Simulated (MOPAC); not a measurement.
## Energy and gradient calculation of C$_{3}$H$_{4}$OZn

- system: C$_{3}$H$_{4}$OZn, SMILES C#[C][Zn][O]C
- method: MNDO, closed shell (MOPAC 23.2.5)

The geometry comes from this level: GFN2-xTB.

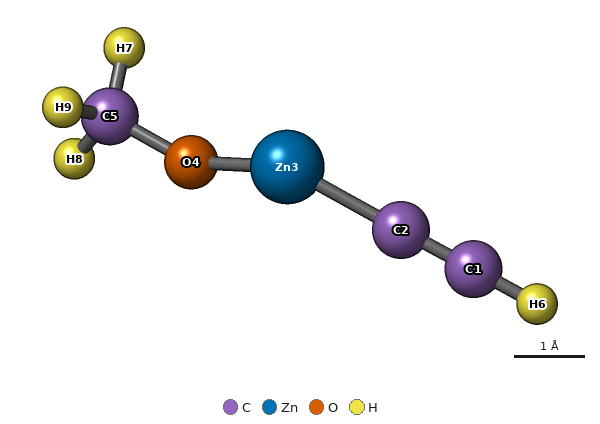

The structure (ball-and-stick view, seen at a tilt; atoms are numbered from 1 in the order of the input). Sticks mark near contacts. Bond lengths as drawn: C–C 1.20 Å, C–H 1.05 to 1.10 Å, C–O 1.39 Å, C–Zn 1.90 Å and O–Zn 1.71 Å.

## Summary

- outcome: converged
- total energy: −29.059449 hartree
- dispersion energy: 0.000000 hartree
- heat of formation: 30.68 kcal/mol
- basis functions: 24
- largest force: 2.638 eV/Å
- HOMO: −10.40 eV
- LUMO: 0.42 eV
- dipole moment: 2.30 D
- hardware: 1 thread of Arm Neoverse N1, 54 GiB of memory available, shared host
- peak memory: 0.14 GiB

## Remarks

MOPAC's energies along a path are heats of formation.

## Input file (c3h4ozn.mop)
```
MNDO 1SCF BONDS DISP GRADIENTS AUX(PRECISION=6) THREADS=1
C3H4OZn

C 3.146730 1 1.707560 1 0.700710 1
C 2.044280 1 1.237590 1 0.650040 1
Zn 0.294490 1 0.512310 1 0.523920 1
O -0.697120 1 -0.600920 1 -0.308070 1
C -1.969500 1 -1.125070 1 -0.519940 1
H 4.119150 1 2.113270 1 0.729240 1
H -2.641620 1 -0.383910 1 -0.968540 1
H -1.871860 1 -1.967910 1 -1.214270 1
H -2.424550 1 -1.492930 1 0.406920 1
```

Launch command:
```bash
mopac c3h4ozn.mop
```

## What the program printed
```
MOPAC v23.2.5
MNDO CALCULATION RESULTS

 *  MNDO       - The MNDO Hamiltonian to be used
 *  1SCF       - DO 1 SCF AND THEN STOP
 *  THREADS=1  - MULTI-THREADING NOT USED
 *  AUX        - OUTPUT AUXILIARY INFORMATION
 *  GRADIENTS  - ALL GRADIENTS TO BE PRINTED
 *  DISP       - PRINT DISPERSION AND HYDROGEN BOND ENERGIES
 *  BONDS      - FINAL BOND-ORDER MATRIX TO BE PRINTED
MNDO 1SCF BONDS DISP GRADIENTS AUX(PRECISION=6) THREADS=1
 C3H4OZn

   ATOM   CHEMICAL          X               Y               Z
  NUMBER   SYMBOL      (ANGSTROMS)     (ANGSTROMS)     (ANGSTROMS)

     1       C          3.14673000  *   1.70756000  *   0.70071000  *
     2       C          2.04428000  *   1.23759000  *   0.65004000  *
     3      Zn          0.29449000  *   0.51231000  *   0.52392000  *
     4       O         -0.69712000  *  -0.60092000  *  -0.30807000  *
     5       C         -1.96950000  *  -1.12507000  *  -0.51994000  *
     6       H          4.11915000  *   2.11327000  *   0.72924000  *
     7       H         -2.64162000  *  -0.38391000  *  -0.96854000  *
     8       H         -1.87186000  *  -1.96791000  *  -1.21427000  *
     9       H         -2.42455000  *  -1.49293000  *   0.40692000  *

          CARTESIAN COORDINATES

    NO.       ATOM           X           Y           Z

     1         C          3.1467      1.7076      0.7007
     2         C          2.0443      1.2376      0.6500
     3        Zn          0.2945      0.5123      0.5239
     4         O         -0.6971     -0.6009     -0.3081
     5         C         -1.9695     -1.1251     -0.5199
     6         H          4.1192      2.1133      0.7292
     7         H         -2.6416     -0.3839     -0.9685
     8         H         -1.8719     -1.9679     -1.2143
     9         H         -2.4245     -1.4929      0.4069

           Empirical Formula: C3 H4 O Zn  =     9 atoms

      MOLECULAR POINT GROUP   :   C1

      RHF CALCULATION, NO. OF DOUBLY OCCUPIED LEVELS = 12

 -------------------------------------------------------------------------------
 MNDO 1SCF BONDS DISP GRADIENTS AUX(PRECISION=6) THREADS=1
 C3H4OZn

     1SCF WAS SPECIFIED, SO BFGS WAS NOT USED
     SCF FIELD WAS ACHIEVED

                              MNDO CALCULATION

          FINAL HEAT OF FORMATION =         30.67654 KCAL/MOL =     128.35066 KJ/MOL

          TOTAL ENERGY            =     -18235.07937 KCAL/MOL = ELECTRONIC ENERGY + CORE-CORE REPULSION
          ENERGY OF ATOMS         =      18265.75591 KCAL/MOL
                              SUM =         30.67654 KCAL/MOL
          DISPERSION ENERGY       =          0.00000 KCAL/MOL
                              SUM =         30.67654 KCAL/MOL = FINAL HEAT OF FORMATION

          TOTAL ENERGY            =       -790.74788 EV
          ELECTRONIC ENERGY       =      -2058.56050 EV
          CORE-CORE REPULSION     =       1267.81262 EV
          COSMO AREA              =        125.29 SQUARE ANGSTROMS
          COSMO VOLUME            =        100.49 CUBIC ANGSTROMS

          GRADIENT NORM           =        114.60214          =       38.20071 PER ATOM
          IONIZATION POTENTIAL    =         10.397765 EV
          HOMO LUMO ENERGIES (EV) =        -10.398  0.423
          NO. OF FILLED LEVELS    =         12
          MOLECULAR WEIGHT        =        121.4440         POINT GROUP:  C1

          MOLECULAR DIMENSIONS (Angstroms)

            Atom       Atom       Distance
            H     8    H     6     7.50503
            H     9    H     7     1.77863
            H     8    H     9     1.51439

          SCF CALCULATIONS        =          1

          WALL-CLOCK TIME         =      0.016 SECONDS
          COMPUTATION TIME        =      0.014 SECONDS

          LARGEST ATOMIC GRADIENTS

          Atom     Label                     Cartesian Gradients           Cartesian Coordinates       |Gradient|
                                           X          Y          Z        X          Y          Z

             3      Zn                 -55.937    -23.432     -4.857    0.29449    0.51231    0.52392     60.841
             2       C                  56.484     19.421      0.474    2.04428    1.23759    0.65004     59.731
             5       C                 -48.419    -15.993     -4.125   -1.96950   -1.12507   -0.51994     51.159
             4       O                  37.535     15.547      5.883   -0.69712   -0.60092   -0.30807     41.051
             8       H                   1.623     17.286     13.548   -1.87186   -1.96791   -1.21427     22.022
             9       H                   8.282      5.788    -18.137   -2.42455   -1.49293    0.40692     20.762
             7       H                  12.776    -14.372      7.388   -2.64162   -0.38391   -0.96854     20.600
             1       C                 -13.933     -4.863      0.524    3.14673    1.70756    0.70071     14.767
             6       H                   1.589      0.617     -0.698    4.11915    2.11327    0.72924      1.843

       FINAL  POINT  AND  DERIVATIVES

   PARAMETER     ATOM    TYPE            VALUE        GRADIENT
      1          1  C    CARTESIAN X     3.146730    -13.933073  KCAL/ANGSTROM
      2          1  C    CARTESIAN Y     1.707560     -4.862902  KCAL/ANGSTROM
      3          1  C    CARTESIAN Z     0.700710      0.524270  KCAL/ANGSTROM
      4          2  C    CARTESIAN X     2.044280     56.483825  KCAL/ANGSTROM
      5          2  C    CARTESIAN Y     1.237590     19.420987  KCAL/ANGSTROM
      6          2  C    CARTESIAN Z     0.650040      0.473795  KCAL/ANGSTROM
      7          3 Zn    CARTESIAN X     0.294490    -55.937218  KCAL/ANGSTROM
      8          3 Zn    CARTESIAN Y     0.512310    -23.431513  KCAL/ANGSTROM
      9          3 Zn    CARTESIAN Z     0.523920     -4.857050  KCAL/ANGSTROM
     10          4  O    CARTESIAN X    -0.697120     37.534751  KCAL/ANGSTROM
     11          4  O    CARTESIAN Y    -0.600920     15.546689  KCAL/ANGSTROM
     12          4  O    CARTESIAN Z    -0.308070      5.883002  KCAL/ANGSTROM
     13          5  C    CARTESIAN X    -1.969500    -48.419071  KCAL/ANGSTROM
     14          5  C    CARTESIAN Y    -1.125070    -15.993219  KCAL/ANGSTROM
     15          5  C    CARTESIAN Z    -0.519940     -4.125092  KCAL/ANGSTROM
     16          6  H    CARTESIAN X     4.119150      1.589475  KCAL/ANGSTROM
     17          6  H    CARTESIAN Y     2.113270      0.617495  KCAL/ANGSTROM
     18          6  H    CARTESIAN Z     0.729240     -0.697923  KCAL/ANGSTROM
     19          7  H    CARTESIAN X    -2.641620     12.776187  KCAL/ANGSTROM
     20          7  H    CARTESIAN Y    -0.383910    -14.371890  KCAL/ANGSTROM
     21          7  H    CARTESIAN Z    -0.968540      7.388234  KCAL/ANGSTROM
     22          8  H    CARTESIAN X    -1.871860      1.623115  KCAL/ANGSTROM
     23          8  H    CARTESIAN Y    -1.967910     17.286054  KCAL/ANGSTROM
     24          8  H    CARTESIAN Z    -1.214270     13.547906  KCAL/ANGSTROM
     25          9  H    CARTESIAN X    -2.424550      8.282009  KCAL/ANGSTROM
     26          9  H    CARTESIAN Y    -1.492930      5.788299  KCAL/ANGSTROM
     27          9  H    CARTESIAN Z     0.406920    -18.137141  KCAL/ANGSTROM

   ATOM   CHEMICAL          X               Y               Z
  NUMBER   SYMBOL      (ANGSTROMS)     (ANGSTROMS)     (ANGSTROMS)

     1       C          3.14673000  *   1.70756000  *   0.70071000  *
     2       C          2.04428000  *   1.23759000  *   0.65004000  *
     3      Zn          0.29449000  *   0.51231000  *   0.52392000  *
     4       O         -0.69712000  *  -0.60092000  *  -0.30807000  *
     5       C         -1.96950000  *  -1.12507000  *  -0.51994000  *
     6       H          4.11915000  *   2.11327000  *   0.72924000  *
     7       H         -2.64162000  *  -0.38391000  *  -0.96854000  *
     8       H         -1.87186000  *  -1.96791000  *  -1.21427000  *
     9       H         -2.42455000  *  -1.49293000  *   0.40692000  *

                             CARTESIAN COORDINATES

   1    C        3.146730000     1.707560000     0.700710000
   2    C        2.044280000     1.237590000     0.650040000
   3   Zn        0.294490000     0.512310000     0.523920000
   4    O       -0.697120000    -0.600920000    -0.308070000
   5    C       -1.969500000    -1.125070000    -0.519940000
   6    H        4.119150000     2.113270000     0.729240000
   7    H       -2.641620000    -0.383910000    -0.968540000
   8    H       -1.871860000    -1.967910000    -1.214270000
   9    H       -2.424550000    -1.492930000     0.406920000

           Empirical Formula: C3 H4 O Zn  =     9 atoms

      MOLECULAR POINT GROUP   :   C1

                  EIGENVALUES
 -40.88540 -34.38465 -27.51617 -19.35915 -16.84971 -15.36720 -15.27368 -13.37789
 -11.41410 -11.40033 -10.43194 -10.39777   0.42312   1.28224   1.97916   3.03546
   3.13907   4.10017   4.34258   4.36272   5.29596   5.42266   6.72177   8.38060

              NET ATOMIC CHARGES AND DIPOLE CONTRIBUTIONS

  ATOM NO.   TYPE          CHARGE      No. of ELECS.   s-Pop       p-Pop
    1          C          -0.151398        4.1514     1.24792     2.90348
    2          C          -0.294905        4.2949     1.31261     2.98230
    3         Zn           0.616329        1.3837     0.55020     0.83347
    4          O          -0.514389        6.5144     1.74865     4.76574
    5          C           0.287584        3.7124     1.20269     2.50973
    6          H           0.141997        0.8580     0.85800
    7          H          -0.035146        1.0351     1.03515
    8          H          -0.012849        1.0128     1.01285
    9          H          -0.037222        1.0372     1.03722
 DIPOLE           X         Y         Z       TOTAL
 POINT-CHG.    -1.506     0.347     0.827     1.753
 HYBRID        -0.397     0.200     0.346     0.563
 SUM           -1.903     0.547     1.173     2.301

          ATOMIC ORBITAL ELECTRON POPULATIONS

     Atom    s        px        py        pz
    1  C   1.24792   0.93826   0.97716   0.98806
    2  C   1.31261   1.00662   0.98947   0.98620
    3 Zn   0.55020   0.44303   0.22504   0.16540
    4  O   1.74865   1.34751   1.66764   1.75060
    5  C   1.20269   0.75515   0.87109   0.88349
    6  H   0.85800
    7  H   1.03515
    8  H   1.01285
    9  H   1.03722

          BONDING CONTRIBUTION OF EACH M.O.

  1.0877  1.7041  1.4819  1.8346  2.0289  1.6204  1.6437  2.0563  1.1622  1.2663
  1.9960  1.9263 -1.0794 -0.8953 -1.4652 -1.6627 -1.5633 -1.5980 -1.9168 -1.9370
 -2.0544 -1.9520 -1.7735 -1.9106

            (VALENCIES)   BOND ORDERS

     1  C     (3.924)     2  C 2.905     6  H 0.947     3 Zn 0.063

     2  C     (3.834)     1  C 2.905     3 Zn 0.898     6  H 0.024

     3 Zn     (2.116)     4  O 1.090     2  C 0.898     1  C 0.063     5  C 0.035     8  H 0.013

     4  O     (2.110)     3 Zn 1.090     5  C 0.957     9  H 0.021     7  H 0.020     8  H 0.010

     5  C     (3.848)     4  O 0.957     8  H 0.954     7  H 0.949     9  H 0.949     3 Zn 0.035

     6  H     (0.980)     1  C 0.947     2  C 0.024

     7  H     (0.999)     5  C 0.949     4  O 0.020     9  H 0.013     8  H 0.011

     8  H     (1.000)     5  C 0.954     3 Zn 0.013     7  H 0.011     9  H 0.011     4  O 0.010

     9  H     (0.999)     5  C 0.949     4  O 0.021     7  H 0.013     8  H 0.011

 *                    *
 * JOB ENDED NORMALLY *
 *                    *

 TOTAL JOB TIME:             0.02 SECONDS

 == MOPAC DONE ==
```

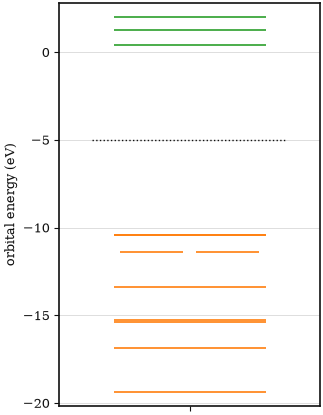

Orbital energies near the frontier; the dotted line parts filled from empty levels, and levels within 0.02 eV of each other stand side by side. Highest filled −10.40 eV, lowest empty 0.42 eV, 10.82 eV apart.
